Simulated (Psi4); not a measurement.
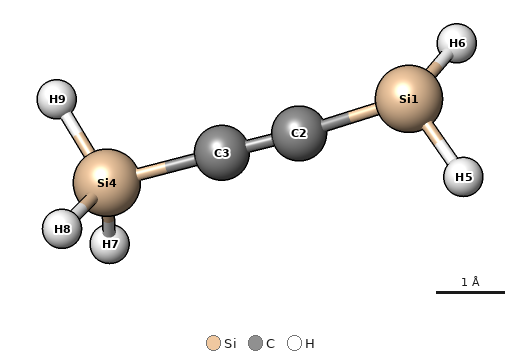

**Figure 1.** The structure (ball-and-stick view, seen at a tilt; atoms are numbered from 1 in the order of the input).

# C2H5Si2: single-point calculation

- system: C2H5Si2, multiplicity 2, SMILES [SiH2]C#C[SiH3]
- method: HF/6-311+G**, UHF (Psi4 1.11)

The geometry comes from this level: PBE0-D4/def2-TZVP.

## Input (c2h5si2.dat)
```
memory 1600 MB

molecule geom {
  0 2
  Si    -0.083300     2.376400    -1.321900
  C     -0.023100     0.801400    -0.449000
  C      0.126900    -0.244300     0.159700
  Si     0.325700    -1.814500     1.066500
  H     -0.415500     2.194400    -2.755900
  H     -0.980900     3.343200    -0.644000
  H     -0.967800    -2.540700     1.082700
  H      1.354200    -2.640400     0.388100
  H      0.752400    -1.521900     2.456600
  units angstrom
  symmetry c1
}

set basis 6-311+G**
set reference uhf
set scf_type df
set scf_initial_accelerator none

e_tot, wfn = energy("hf", return_wfn=True)
```

Run on 1 thread of Intel Xeon @ 2.50GHz (Skylake/Cascade Lake), 16 GiB of memory available, shared host.

Run as:
```bash
psi4 -n 1 c2h5si2.dat c2h5si2.out
```

## Output
```
Psi4 1.11 release

   => Loading Basis Set <=

    Name: 6-311+G**
    Role: ORBITAL
    Keyword: BASIS

         ---------------------------------------------------------
                                   SCF
                              UHF Reference
                        1 Threads,   1525 MiB Core
         ---------------------------------------------------------

  ==> Geometry <==

    Molecular point group: c1
    Full point group: C1

    Geometry (in Angstrom), charge = 0, multiplicity = 2:

       Center              X                  Y                   Z               Mass
    ------------   -----------------  -----------------  -----------------  -----------------
         SI          -0.174690976354     2.126603885435    -1.203239852510    27.976926534650
         C           -0.114490976354     0.551603885435    -0.330339852510    12.000000000000
         C            0.035509023646    -0.494096114565     0.278360147490    12.000000000000
         SI           0.234309023646    -2.064296114565     1.185160147490    27.976926534650
         H           -0.506890976354     1.944603885435    -2.637239852510     1.007825032230
         H           -1.072290976354     3.093403885435    -0.525339852510     1.007825032230
         H           -1.059190976354    -2.790496114565     1.201360147490     1.007825032230
         H            1.262809023646    -2.890196114565     0.506760147490     1.007825032230
         H            0.661009023646    -1.771696114565     2.575260147490     1.007825032230

  Running in c1 symmetry.

  Rotational constants: A =      1.74012  B =      0.04389  C =      0.04362 [cm^-1]
  Rotational constants: A =  52167.40275  B =   1315.92279  C =   1307.75838 [MHz]
  Nuclear repulsion =  158.480323119532102

  Charge       = 0
  Multiplicity = 2
  Electrons    = 45
  Nalpha       = 23
  Nbeta        = 22

  ==> Algorithm <==

  SCF Algorithm Type is DF.
  DIIS enabled.
  MOM disabled.
  Fractional occupation disabled.
  Guess Type is SAD.
  Energy threshold   = 1.00e-06
  Density threshold  = 1.00e-06
  Integral threshold = 1.00e-12

  ==> Primary Basis <==

  Basis Set: 6-311+G**
    Blend: 6-311+G**
    Number of shells: 68
    Number of basis functions: 134
    Number of Cartesian functions: 138
    Spherical Harmonics?: true
    Max angular momentum: 2

   => Loading Basis Set <=

    Name: (6-311+G** AUX)
    Role: JKFIT
    Keyword: DF_BASIS_SCF

  ==> Integral Setup <==

  DFHelper Memory: AOs need 0.086 GiB; user supplied 1.118 GiB.
  SCF_SUBTYPE=INCORE selected. In-core MEM_DF algorithm will be used.
  Using in-core AOs.

  ==> MemDFJK: Density-Fitted J/K Matrices <==

    J tasked:                   Yes
    K tasked:                   Yes
    wK tasked:                   No
    Memory [MiB]:              1144
    Algorithm:                 Core
    Schwarz Cutoff:           1E-12
    Mask sparsity (%):       8.9218
    Fitting Condition:        1E-10

   => Auxiliary Basis Set <=

  Basis Set: (6-311+G** AUX)
    Blend: HEAVY-AUG-CC-PVTZ-JKFIT
    Number of shells: 194
    Number of basis functions: 650
    Number of Cartesian functions: 797
    Spherical Harmonics?: true
    Max angular momentum: 4

  Minimum eigenvalue in the overlap matrix is 2.6066820017E-06.
  Reciprocal condition number of the overlap matrix is 3.4428005120E-07.
    Using symmetric orthogonalization.

  ==> Pre-Iterations <==

  SCF Guess: Superposition of Atomic Densities via on-the-fly atomic UHF (no occupation information).

   -------------------------
    Irrep   Nso     Nmo
   -------------------------
     A        134     134
   -------------------------
    Total     134     134
   -------------------------

  ==> Iterations <==

                           Total Energy        Delta E     RMS |[F,P]|

   @DF-UHF iter SAD:  -655.28144571694099   -6.55281e+02   0.00000e+00
   @DF-UHF iter   1:  -656.28617803748443   -1.00473e+00   3.49945e-03 DIIS
   @DF-UHF iter   2:  -656.40987588613746   -1.23698e-01   1.82749e-03 DIIS
   @DF-UHF iter   3:  -656.45134008654361   -4.14642e-02   4.25632e-04 DIIS
   @DF-UHF iter   4:  -656.45715670846630   -5.81662e-03   2.01742e-04 DIIS
   @DF-UHF iter   5:  -656.45839536579001   -1.23866e-03   1.06444e-04 DIIS
   @DF-UHF iter   6:  -656.45872614240182   -3.30777e-04   5.41291e-05 DIIS
   @DF-UHF iter   7:  -656.45887896976592   -1.52827e-04   3.59311e-05 DIIS
   @DF-UHF iter   8:  -656.45898966597633   -1.10696e-04   3.22100e-05 DIIS
   @DF-UHF iter   9:  -656.45913664050533   -1.46975e-04   2.87950e-05 DIIS
   @DF-UHF iter  10:  -656.45946925032752   -3.32610e-04   1.81217e-05 DIIS
   @DF-UHF iter  11:  -656.45957496429673   -1.05714e-04   9.31035e-06 DIIS
   @DF-UHF iter  12:  -656.45958776797283   -1.28037e-05   5.89324e-06 DIIS
   @DF-UHF iter  13:  -656.45959398876744   -6.22079e-06   3.51234e-06 DIIS
   @DF-UHF iter  14:  -656.45959519432768   -1.20556e-06   1.80974e-06 DIIS
   @DF-UHF iter  15:  -656.45959576654832   -5.72221e-07   8.92702e-07 DIIS
  Energy and wave function converged.

  ==> Post-Iterations <==

   @Spin Contamination Metric:   1.315689347E-01
   @S^2 Expected:                7.500000000E-01
   @S^2 Observed:                8.815689347E-01
   @S   Expected:                5.000000000E-01
   @S   Observed:                5.000000000E-01

    Orbital Energies [Eh]
    ---------------------

    Alpha Occupied:

       1A    -68.803031     2A    -68.797529     3A    -11.237329
       4A    -11.225176     5A     -6.150265     6A     -6.143510
       7A     -4.264021     8A     -4.254852     9A     -4.253796
      10A     -4.250768    11A     -4.250482    12A     -4.250445
      13A     -1.033320    14A     -0.796310    15A     -0.746696
      16A     -0.593471    17A     -0.539453    18A     -0.512318
      19A     -0.509180    20A     -0.500679    21A     -0.427597
      22A     -0.402564    23A     -0.328031

    Alpha Virtual:

      24A      0.046812    25A      0.057998    26A      0.071425
      27A      0.074180    28A      0.075065    29A      0.088071
      30A      0.089555    31A      0.094313    32A      0.102224
      33A      0.117231    34A      0.173968    35A      0.174105
      36A      0.178827    37A      0.180484    38A      0.184637
      39A      0.193751    40A      0.203875    41A      0.204179
      42A      0.215676    43A      0.233066    44A      0.255262
      45A      0.266267    46A      0.275781    47A      0.299586
      48A      0.323657    49A      0.360547    50A      0.362638
      51A      0.386429    52A      0.390557    53A      0.462452
      54A      0.477555    55A      0.509290    56A      0.519259
      57A      0.561236    58A      0.561475    59A      0.596678
      60A      0.671030    61A      0.714940    62A      0.717327
      63A      0.725822    64A      0.786715    65A      0.791008
      66A      0.815239    67A      0.816135    68A      0.875084
      69A      0.889428    70A      0.913783    71A      0.998645
      72A      1.006579    73A      1.013850    74A      1.062931
      75A      1.070329    76A      1.071195    77A      1.092349
      78A      1.204126    79A      1.377391    80A      1.396326
      81A      1.399529    82A      1.413566    83A      1.437124
      84A      1.471207    85A      1.480472    86A      1.485306
      87A      1.514957    88A      1.522928    89A      1.547287
      90A      1.594726    91A      1.614580    92A      1.623147
      93A      1.701346    94A      1.750859    95A      1.783851
      96A      1.821591    97A      1.829375    98A      1.844424
      99A      1.881671   100A      1.902673   101A      1.904518
     102A      1.918716   103A      2.176657   104A      2.230508
     105A      2.400511   106A      2.403754   107A      2.404134
     108A      2.464263   109A      2.489685   110A      2.542288
     111A      2.915523   112A      2.933026   113A      2.940910
     114A      2.980682   115A      3.077722   116A      3.083718
     117A      3.148908   118A      3.150936   119A      3.389591
     120A      3.394619   121A      3.669820   122A      3.828113
     123A      6.179100   124A      6.336605   125A     12.193625
     126A     12.293369   127A     12.306033   128A     12.318809
     129A     12.378318   130A     12.401608   131A     24.448983
     132A     25.908991   133A    143.986025   134A    144.160034

    Beta Occupied:

       1A    -68.798017     2A    -68.796187     3A    -11.237614
       4A    -11.223445     5A     -6.144161     6A     -6.140983
       7A     -4.252007     8A     -4.250922     9A     -4.250912
      10A     -4.249818    11A     -4.249302    12A     -4.240677
      13A     -1.028098    14A     -0.783494    15A     -0.724506
      16A     -0.581578    17A     -0.534763    18A     -0.508321
      19A     -0.499057    20A     -0.495961    21A     -0.412766
      22A     -0.401698

    Beta Virtual:

      23A      0.025069    24A      0.048469    25A      0.059791
      26A      0.072852    27A      0.074461    28A      0.079156
      29A      0.090082    30A      0.095670    31A      0.097159
      32A      0.107323    33A      0.145736    34A      0.174234
      35A      0.175500    36A      0.185696    37A      0.189633
      38A      0.198401    39A      0.204576    40A      0.205307
      41A      0.210834    42A      0.231930    43A      0.239399
      44A      0.261515    45A      0.273355    46A      0.279057
      47A      0.301946    48A      0.325473    49A      0.362472
      50A      0.369888    51A      0.388233    52A      0.426389
      53A      0.467682    54A      0.486099    55A      0.513981
      56A      0.528812    57A      0.567611    58A      0.574266
      59A      0.600968    60A      0.685686    61A      0.726211
      62A      0.730634    63A      0.732013    64A      0.791890
      65A      0.793651    66A      0.829021    67A      0.830232
      68A      0.885845    69A      0.892223    70A      0.951917
      71A      1.002413    72A      1.014793    73A      1.024362
      74A      1.069320    75A      1.073187    76A      1.074268
      77A      1.099744    78A      1.208424    79A      1.383597
      80A      1.400919    81A      1.406894    82A      1.418818
      83A      1.447154    84A      1.478043    85A      1.486151
      86A      1.499099    87A      1.515648    88A      1.524272
      89A      1.559590    90A      1.598428    91A      1.622075
      92A      1.630279    93A      1.704642    94A      1.756490
      95A      1.786899    96A      1.824014    97A      1.831664
      98A      1.845837    99A      1.884478   100A      1.903827
     101A      1.907619   102A      1.921336   103A      2.178395
     104A      2.233000   105A      2.403023   106A      2.405166
     107A      2.405511   108A      2.468134   109A      2.491131
     110A      2.544996   111A      2.917398   112A      2.934504
     113A      2.942257   114A      2.982438   115A      3.079197
     116A      3.085186   117A      3.151421   118A      3.151553
     119A      3.392747   120A      3.395223   121A      3.671597
     122A      3.829367   123A      6.186043   124A      6.341017
     125A     12.212132   126A     12.294618   127A     12.306043
     128A     12.320664   129A     12.379110   130A     12.404046
     131A     24.449548   132A     25.909476   133A    143.989011
     134A    144.161869

    Final Occupation by Irrep:
              A
    DOCC [    22 ]
    SOCC [     1 ]
    NA   [    23 ]
    NB   [    22 ]

  @DF-UHF Final Energy:  -656.45959576654832

   => Energetics <=

    Nuclear Repulsion Energy =            158.4803231195321018
    One-Electron Energy =               -1221.8047589618249731
    Two-Electron Energy =                 406.8648400757444961
    Total Energy =                       -656.4595957665483184

  UHF NO Occupations:
  HONO-2 :   21  A 1.9791236
  HONO-1 :   22  A 1.9576141
  HONO-0 :   23  A 1.0000000
  LUNO+0 :   24  A 0.0423859
  LUNO+1 :   25  A 0.0208764
  LUNO+2 :   26  A 0.0014731
  LUNO+3 :   27  A 0.0010247

Computation Completed

Properties will be evaluated at   0.000000,   0.000000,   0.000000 [a0]

Properties computed using the SCF density matrix

 Multipole Moments:

 ------------------------------------------------------------------------------------
     Multipole            Electronic (a.u.)      Nuclear  (a.u.)        Total (a.u.)
 ------------------------------------------------------------------------------------

 L = 1.  Multiply by 2.5417464519 to convert [e a0] to [Debye]
 Dipole X            :          0.7285690           -0.6685736            0.0599953
 Dipole Y            :          2.2429393           -2.2620497           -0.0191104
 Dipole Z            :         -1.0239817            1.0503223            0.0263406
 Magnitude           :                                                    0.0682530

 ------------------------------------------------------------------------------------

	total time  =          3 seconds =       0.05 minutes

    Psi4 run time: 0:00:03.47
```

## Key numbers

```tsv
quantity	value
outcome	converged
total energy	−656.459596 hartree
basis functions	134
⟨S²⟩	0.882
dipole moment	0.17 D
wall time	5.4 s
peak memory	0.29 GiB
```

The record of the run, not the program, notes: spin contaminated. ⟨S²⟩ is 0.88 against 0.75 for a pure state: the solution is spin-contaminated.
